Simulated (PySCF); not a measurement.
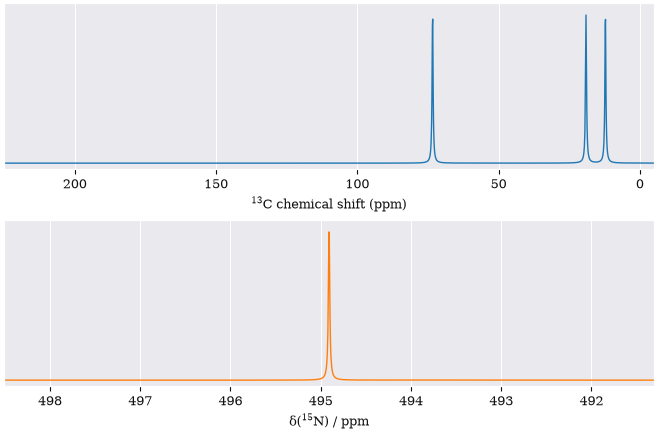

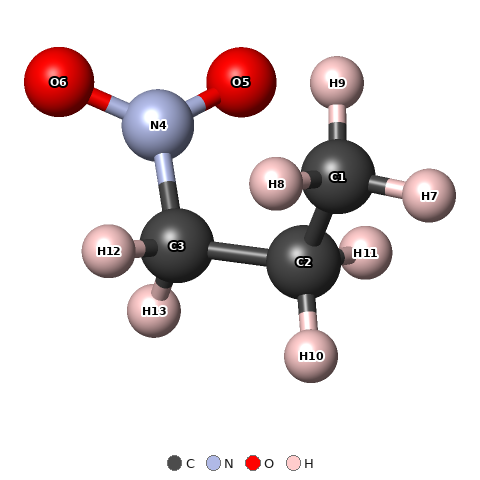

Spectrum and numbered structure of C₃H₇NO₂, SMILES CCC[N+](=O)[O-]. GIAO shifts, HF/pcSseg-1, PySCF 2.14.0, at a PBE0-D3(BJ)/def2-SVP geometry (no frequency check), against TMS for ¹³C and NH₃ for ¹⁵N computed at the same level (¹⁵N: a single molecule, while the usual scales start at liquid NH₃ or nitromethane; multiply bonded nitrogen can come out tens of ppm too deshielded). Gas phase, fully decoupled, line heights follow the number of nuclei, widths are arbitrary (no quadrupolar broadening); values of one conformer, averaged over nuclei that symmetry, rotation about single bonds or inversion at nitrogen exchange, these motions taken as fast; other conformers aren't averaged in.

Q: Which ¹³C nuclei are the least shielded, and which the most?

A: Least shielded: C3 at 73.4 ppm. Most shielded: C1 at 12.2 ppm.

Q: Where does the ¹⁵N line lie?

A: At 494.9 ppm (N4).

Cost: the HF/pcSseg-1 NMR shielding run behind this (13 atoms in its input) took 7.7 s of wall time on one thread of AMD EPYC 7R43, with a peak memory of 0.77 GiB. The host was shared with other jobs.
